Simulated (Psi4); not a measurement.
Run report: HfH4, excited-state calculation (part 1 of 3)

The run: excited-state calculation of HfH4. Method and program: EOM-CC2/LANL2DZ, RHF, core potentials LANL2DZ (Psi4 1.11).

A bond length was changed on purpose from its optimised value.

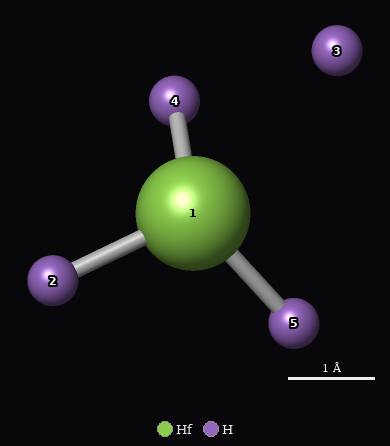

Fig. 1: The structure (ball-and-stick view, seen at an oblique angle; atoms are numbered from 1 in the order of the input). Sticks mark near contacts.

The input (h4hf.py):
```python
import psi4

psi4.set_memory('1600 MB')
psi4.set_num_threads(1)
psi4.set_output_file('psi4.out', False)

with open('h4hf.xyz') as f:
    atoms = ''.join(f.readlines()[2:])
mol = psi4.geometry('0 1\n' + atoms + 'symmetry c1')

psi4.set_options({
    'reference': 'rhf',
    'scf_type': 'pk',
    'num_frozen_docc': 0,
    'roots_per_irrep': [3],
})

energy_value, wavefunction = psi4.properties('eom-cc2/LANL2DZ', properties=['oscillator_strength'], return_wfn=True)
print(f'eom-cc2/LANL2DZ energy: {energy_value:.10f} Eh')
```

File h4hf.xyz:
```
5
H4Hf
Hf    -2.629672    -0.014970     0.946351
H     -2.619312    -0.032910     2.810091
H      1.753220     0.010280    -0.631130
H     -3.515742     1.510220     0.344611
H     -3.507462    -1.533230     0.316041
```

Run as:
```bash
python h4hf.py
```

What the program printed:
```
Psi4 1.11 release

    Primary   basis highest AM E, G, H:  7, 6, 3
    Auxiliary basis highest AM E, G, H:  7, 7, 4
    Onebody   basis highest AM E, G, H:  -, -, -
    Solid Harmonics ordering:            Gaussian

   => Loading Basis Set <=

    Name: LANL2DZ
    Role: ORBITAL
    Keyword: BASIS

    !!!  WARNING: ECP capability is in beta. Please check occupations closely.  !!!

         ---------------------------------------------------------
                                   SCF
                              RHF Reference
                        1 Threads,   1525 MiB Core
         ---------------------------------------------------------

  ==> Geometry <==

    Molecular point group: c1
    Full point group: C1

    Geometry (in Angstrom), charge = 0, multiplicity = 1:

       Center              X                  Y                   Z               Mass
    ------------   -----------------  -----------------  -----------------  -----------------
         HF          -0.014403728354    -0.000078006281     0.005181013954   179.946557000000
         H           -0.004043728354    -0.018018006281     1.868921013954     1.007825032230
         H            4.368488271646     0.025171993719    -1.572299986046     1.007825032230
         H           -0.900473728354     1.525111993719    -0.596558986046     1.007825032230
         H           -0.892193728354    -1.518338006281    -0.625128986046     1.007825032230

  Running in c1 symmetry.

  Rotational constants: A =      1.80589  B =      0.60949  C =      0.60943 [cm^-1]
  Rotational constants: A =  54139.26222  B =  18271.90517  C =  18270.39806 [MHz]
  Nuclear repulsion =   12.391884683299969

  Charge       = 0
  Multiplicity = 1
  Electrons    = 16
  Nalpha       = 8
  Nbeta        = 8

  ==> Algorithm <==

  SCF Algorithm Type is PK.
  DIIS enabled.
  MOM disabled.
  Fractional occupation disabled.
  Guess Type is SAD.
  Energy threshold   = 1.00e-10
  Density threshold  = 1.00e-10
  Integral threshold = 1.00e-12

  ==> Primary Basis <==

  Basis Set: LANL2DZ
    Blend: LANL2DZ
    Number of shells: 16
    Number of basis functions: 32
    Number of Cartesian functions: 32
    Spherical Harmonics?: false
    Max angular momentum: 2

  Core potential: LANL2DZ
    Number of shells: 5
    Number of ECP primitives: 28
    Number of ECP core electrons: 60
    Max angular momentum: 4

  ==> Integral Setup <==

  Using in-core PK algorithm.
   Calculation information:
      Number of atoms:                   5
      Number of AO shells:              16
      Number of primitives:             33
      Number of atomic orbitals:        32
      Number of basis functions:        32

      Integral cutoff                 1.00e-12
      Number of threads:                 1

  Performing in-core PK
  Using 279312 doubles for integral storage.
  We computed 8831 shell quartets total.
  Whereas there are 9316 unique shell quartets.

  ==> DiskJK: Disk-Based J/K Matrices <==

    J tasked:                  Yes
    K tasked:                  Yes
    wK tasked:                  No
    Memory [MiB]:             1144
    Schwarz Cutoff:          1E-12

  Minimum eigenvalue in the overlap matrix is 3.2153793246E-03.
  Reciprocal condition number of the overlap matrix is 7.1265453274E-04.
    Using symmetric orthogonalization.

  ==> Pre-Iterations <==

  SCF Guess: Superposition of Atomic Densities via on-the-fly atomic UHF (no occupation information).

   -------------------------
    Irrep   Nso     Nmo
   -------------------------
     A         32      32
   -------------------------
    Total      32      32
   -------------------------

  ==> Iterations <==

                        Total Energy        Delta E     RMS |[F,P]|

   @RHF iter SAD:   -49.76082855171640   -4.97608e+01   0.00000e+00
   @RHF iter   1:   -50.23834855083504   -4.77520e-01   7.74356e-03 DIIS/ADIIS
   @RHF iter   2:   -50.08131409823913    1.57034e-01   1.17082e-02 DIIS/ADIIS
   @RHF iter   3:   -50.37387357945223   -2.92559e-01   3.19079e-03 DIIS/ADIIS
   @RHF iter   4:   -50.39658512062410   -2.27115e-02   9.75269e-04 DIIS/ADIIS
   @RHF iter   5:   -50.39969929117187   -3.11417e-03   3.03856e-04 DIIS/ADIIS
   @RHF iter   6:   -50.40024203766439   -5.42746e-04   1.22058e-04 DIIS/ADIIS
   @RHF iter   7:   -50.40036298446342   -1.20947e-04   4.29612e-05 DIIS
   @RHF iter   8:   -50.40038063479110   -1.76503e-05   1.78505e-05 DIIS
   @RHF iter   9:   -50.40038363284847   -2.99806e-06   7.31636e-06 DIIS
   @RHF iter  10:   -50.40038410783434   -4.74986e-07   3.16543e-06 DIIS
   @RHF iter  11:   -50.40038420458359   -9.67492e-08   6.95442e-07 DIIS
   @RHF iter  12:   -50.40038420683648   -2.25290e-09   2.25036e-07 DIIS
   @RHF iter  13:   -50.40038420724984   -4.13358e-10   8.14992e-08 DIIS
   @RHF iter  14:   -50.40038420727954   -2.97007e-11   2.17615e-08 DIIS
   @RHF iter  15:   -50.40038420728172   -2.18137e-12   3.17415e-09 DIIS
   @RHF iter  16:   -50.40038420728172    0.00000e+00   9.48664e-10 DIIS
   @RHF iter  17:   -50.40038420728169    3.55271e-14   3.41231e-10 DIIS
   @RHF iter  18:   -50.40038420728174   -4.97380e-14   1.12302e-10 DIIS
   @RHF iter  19:   -50.40038420728167    7.10543e-14   3.44668e-11 DIIS
  Energy and wave function converged.

  ==> Post-Iterations <==

    Orbital Energies [Eh]
    ---------------------

    Doubly Occupied:

       1A     -3.151269     2A     -1.804705     3A     -1.802381
       4A     -1.802376     5A     -0.525385     6A     -0.482607
       7A     -0.482579     8A     -0.227269

    Virtual:

       9A     -0.048842    10A     -0.009951    11A     -0.009946
      12A     -0.007740    13A     -0.007733    14A      0.008927
      15A      0.106565    16A      0.106570    17A      0.126436
      18A      0.200160    19A      0.223944    20A      0.223967
      21A      0.252610    22A      0.260008    23A      0.260015
      24A      0.314788    25A      0.346599    26A      0.346665
      27A      1.203176    28A      1.240603    29A      1.388011
      30A      1.388062    31A      1.871069    32A     20.802984

    Final Occupation by Irrep:
              A
    DOCC [     8 ]
    NA   [     8 ]
    NB   [     8 ]

  @RHF Final Energy:   -50.40038420728167

   => Energetics <=

    Nuclear Repulsion Energy =             12.3918846832999687
    One-Electron Energy =                -105.0273954927828584
    Two-Electron Energy =                  42.2351266022012268
    Total Energy =                        -50.4003842072816681

Computation Completed

Properties will be evaluated at   0.000000,   0.000000,   0.000000 [a0]

Properties computed using the SCF density matrix

 Multipole Moments:

 ------------------------------------------------------------------------------------
     Multipole            Electronic (a.u.)      Nuclear  (a.u.)        Total (a.u.)
 ------------------------------------------------------------------------------------

 L = 1.  Multiply by 2.5417464519 to convert [e a0] to [Debye]
 Dipole X            :         -6.7536966            4.5333251           -2.2203715
 Dipole Y            :         -0.0369659            0.0245511           -0.0124148
 Dipole Z            :          2.4293281           -1.6306348            0.7986933
 Magnitude           :                                                    2.3596853

 ------------------------------------------------------------------------------------

	total time  =          1 seconds =       0.02 minutes
 MINTS: Wrapper to libmints.

   Calculation information:
      Number of threads:                 1
      Number of atoms:                   5
      Number of AO shells:              16
      Number of SO shells:              16
      Number of primitives:             33
      Number of atomic orbitals:        32
      Number of basis functions:        32

      Number of irreps:                  1
      Integral cutoff                 1.00e-12
      Number of functions per irrep: [  32 ]

 OEINTS: Overlap, kinetic, potential, dipole, and quadrupole integrals
         stored in file 35.

      Computing two-electron integrals...done
      Computed 98576 non-zero two-electron integrals.
        Stored in file 33.

	Wfn Parameters:
	--------------------
	Wavefunction         = EOM_CC2
	Number of irreps     = 1
	Number of MOs        = 32
	Number of active MOs = 32
	AO-Basis             = NONE
	Semicanonical        = false
	Reference            = RHF
	Print Level          = 1

	IRREP	# MOs	# FZDC	# DOCC	# SOCC	# VIRT	# FZVR
	-----	-----	------	------	------	------	------
	 A	   32	    0	    8	    0	    24	    0
	Transforming integrals...
	IWL integrals will be deleted.
	(OO|OO)...
	Presorting SO-basis two-electron integrals.
	Sorting File: SO Ints (nn|nn) nbuckets = 1
	Constructing frozen core operators
	Starting first half-transformation.
	Sorting half-transformed integrals.
	First half integral transformation complete.
	Starting second half-transformation.
	Two-electron integral transformation complete.
	(OO|OV)...
	Starting second half-transformation.
	Two-electron integral transformation complete.
	(OO|VV)...
	Starting second half-transformation.
	Two-electron integral transformation complete.
	(OV|OO)...
	Starting first half-transformation.
	Sorting half-transformed integrals.
	First half integral transformation complete.
	Starting second half-transformation.
	Two-electron integral transformation complete.
	(OV|OV)...
	Starting second half-transformation.
	Two-electron integral transformation complete.
	(OV|VV)...
	Starting second half-transformation.
	Two-electron integral transformation complete.
	(VV|OO)...
	Starting first half-transformation.
	Sorting half-transformed integrals.
	First half integral transformation complete.
	Starting second half-transformation.
	Two-electron integral transformation complete.
	(VV|OV)...
	Starting second half-transformation.
	Two-electron integral transformation complete.
	(VV|VV)...
	Starting second half-transformation.
	Two-electron integral transformation complete.
	Frozen core energy     =      0.00000000000000

	Size of irrep 0 of <ab|cd> integrals:      0.332 (MW) /      2.654 (MB)
	Total:                                     0.332 (MW) /      2.654 (MB)

	Size of irrep 0 of <ia|bc> integrals:      0.111 (MW) /      0.885 (MB)
	Total:                                     0.111 (MW) /      0.885 (MB)

	Size of irrep 0 of tijab amplitudes:       0.037 (MW) /      0.295 (MB)
	Total:                                     0.037 (MW) /      0.295 (MB)

	Nuclear Rep. energy          =     12.39188468329997
	SCF energy                   =    -50.40038420728167
	One-electron energy          =   -105.02739549461251
	Two-electron energy          =     42.23512660403083
	Reference energy             =    -50.40038420728170

	total time  =          0 seconds =       0.00 minutes
            **************************
            *                        *
            *        CCENERGY        *
            *                        *
            **************************

    Nuclear Rep. energy (wfn)     =   12.391884683299969
    SCF energy          (wfn)     =  -50.400384207281668
    Reference energy    (file100) =  -50.400384207281704

    Input parameters:
    -----------------
    Wave function   =     EOM_CC2
    Reference wfn   =     RHF
    Brueckner       =     No
    Memory (Mbytes) =     1600.0
    Maxiter         =     50
    R_Convergence   =     1.0e-07
    E_Convergence   =     1.0e-08
    Restart         =     Yes
    DIIS            =     Yes
    AO Basis        =     NONE
    ABCD            =     NEW
    Cache Level     =     2
    Cache Type      =     LOW
    Print Level     =     1
    Num. of threads =     1
    # Amps to Print =     10
    Print MP2 Amps? =     No
    Analyze T2 Amps =     No
    Print Pair Ener =     No
    Local CC        =     No
    SCS-MP2         =     False
    SCSN-MP2        =     False
    SCS-CCSD        =     False

MP2 correlation energy -0.1701565734662020
                Solving CC Amplitude Equations
                ------------------------------
  Iter             Energy              RMS        T1Diag      D1Diag    New D1Diag    D2Diag
  ----     ---------------------    ---------   ----------  ----------  ----------   --------
     0        -0.170156573466202    0.000e+00    0.000000    0.000000    0.000000    0.350206
     1        -0.165659661689182    2.078e-01    0.051962    0.206191    0.206191    0.350206
     2        -0.177147407199921    1.518e-01    0.044905    0.177858    0.177858    0.420436
     3        -0.187057443983619    8.169e-02    0.075701    0.300923    0.300923    0.520442
     4        -0.187936261406183    4.605e-02    0.080565    0.320341    0.320341    0.544064
     5        -0.188079623774459    2.494e-02    0.084629    0.336702    0.336702    0.561806
     6        -0.189996691837894    2.083e-02    0.092543    0.368291    0.368291    0.589802
     7        -0.190337278155845    3.371e-03    0.093466    0.371961    0.371961    0.594323
     8        -0.190183538786705    1.714e-03    0.092845    0.369469    0.369469    0.592069
     9        -0.190185958769888    4.516e-04    0.093021    0.370161    0.370161    0.592379
    10        -0.190181955745000    2.719e-04    0.092970    0.369952    0.369952    0.592252
    11        -0.190177289282804    8.501e-05    0.092947    0.369857    0.369857    0.592181
    12        -0.190177586017812    1.424e-05    0.092950    0.369868    0.369868    0.592189
    13        -0.190177017491815    6.326e-06    0.092948    0.369862    0.369862    0.592183
    14        -0.190177054212759    1.901e-06    0.092949    0.369863    0.369863    0.592184
    15        -0.190177097912564    9.077e-07    0.092949    0.369864    0.369864    0.592185
    16        -0.190177113614483    5.345e-07    0.092949    0.369864    0.369864    0.592185
    17        -0.190177117011883    4.021e-07    0.092949    0.369864    0.369864    0.592185
    18        -0.190177107509925    3.096e-07    0.092949    0.369864    0.369864    0.592185
    19        -0.190177109145900    9.581e-08    0.092949    0.369864    0.369864    0.592185

    Iterations converged.

    Largest TIA Amplitudes:
              7   0         0.3408319995
              7   5         0.1110498619
              7  12         0.0575383126
              7   9         0.0453370538
              7  15        -0.0426283383
              7  18         0.0315469952
              4   8        -0.0158721246
              4   5        -0.0156623529
              6   6        -0.0092380512
              5   7        -0.0092320326

    Largest TIjAb Amplitudes:
      7   7   0   0        -0.5557994379
      7   7   0   5         0.0777418046
      7   7   5   0         0.0777418046
      7   7   5   5        -0.0607373918
      7   7   0   8        -0.0571634351
      7   7   8   0        -0.0571634351
      7   7   0  18         0.0329649665
      7   7  18   0         0.0329649665
      5   7   1   0         0.0264178908
      7   5   0   1         0.0264178908

    SCF energy       (wfn)                    =  -50.400384207281668
    Reference energy (file100)                =  -50.400384207281704

    Opposite-spin MP2 correlation energy      =   -0.144339570512064
    Same-spin MP2 correlation energy          =   -0.025817002954138
    Singles MP2 correlation energy            =   -0.000000000000000
    MP2 correlation energy                    =   -0.170156573466202
      * MP2 total energy                      =  -50.570540780747905
    CC2 correlation energy                    =   -0.190177109145900
      * CC2 total energy                      =  -50.590561316427603

			**************************
			*                        *
			*         CCHBAR         *
			*                        *
			**************************

	**********************************************************
	*  CCEOM: An Equation of Motion Coupled Cluster Program  *
	**********************************************************

	Nuclear Rep. energy (wfn)     =   12.391884683299969
	SCF energy          (wfn)     =  -50.400384207281668
	Reference energy    (file100) =  -50.400384207281704
	CC2 energy          (file100) =   -0.190177109145900
```

Run time: the Psi4 run behind this (5 atoms in its input) needed 11 s (wall time) on one thread of Intel Xeon Platinum 8488C (Sapphire Rapids). The host was shared, so the time is rough.
